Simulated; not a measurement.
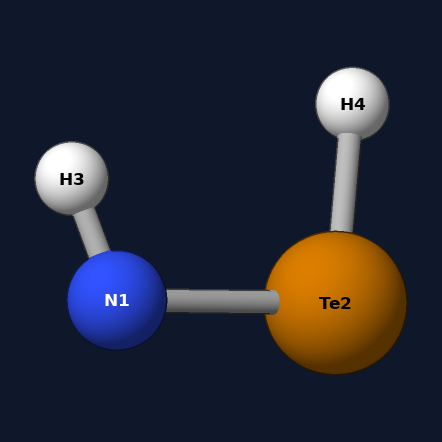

The questions are on Mulliken charges. The species is neutral and a spin doublet. The computed structure is the end point of a PBE-D4/def2-SVP optimisation. No frequency run is at hand to confirm it as a minimum. Method: UKS PBE-D4/def2-SVP, core potentials on Te.

List the Mulliken charges.

| atom | value (e) |
| --- | --- |
| N1 | −0.37 |
| Te2 | 0.24 |
| H3 | 0.13 |
| H4 | −0.01 |

Mulliken values depend strongly on the basis set and can even reverse the polarity of a bond.

Run time: the run behind this (4 atoms in its input) needed 13 s on 2 threads of Intel Xeon Platinum 8259CL. The host was shared with other jobs. The program was a development build.
